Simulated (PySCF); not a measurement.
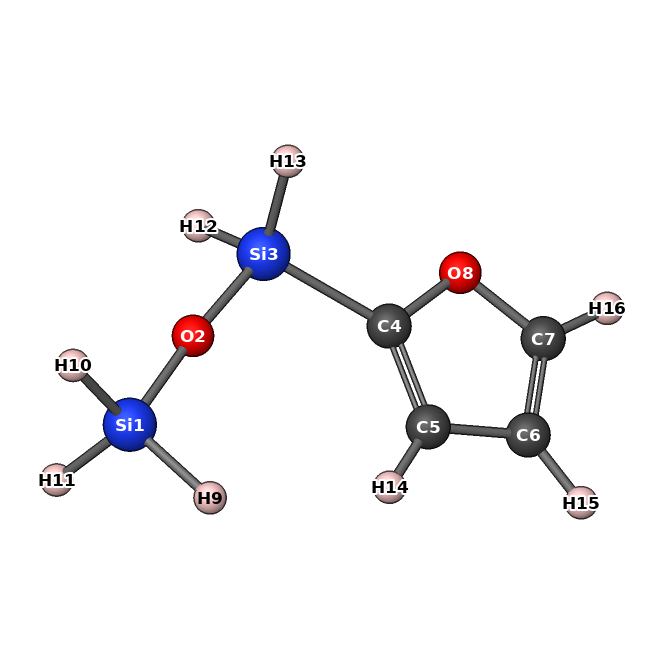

The questions are on isotropic NMR shieldings of the O atoms. The computed structure is the end point of a GFN2-xTB optimisation. No frequency run is at hand to confirm it as a minimum. Method: GIAO PBE0/pcSseg-1 NMR shielding, non-relativistic, gas phase (PySCF 2.14.0).

Give the isotropic NMR shieldings of the O atoms atom by atom.

| atom | σ (ppm) |
| --- | --- |
| O2 | 340.0 |
| O8 | 21.2 |

The geometry is semi-empirical. Around Si such bond lengths and angles can be off by a tenth of an ångström or more and by several degrees, and values that hang on the shape move with them.

Timing: the PBE0/pcSseg-1 NMR shielding run behind this (16 atoms in its input) took 53 s of wall time on one thread of Arm Neoverse N1, with a peak memory of 0.9 GiB. The host was shared with other jobs, which can slow a run.
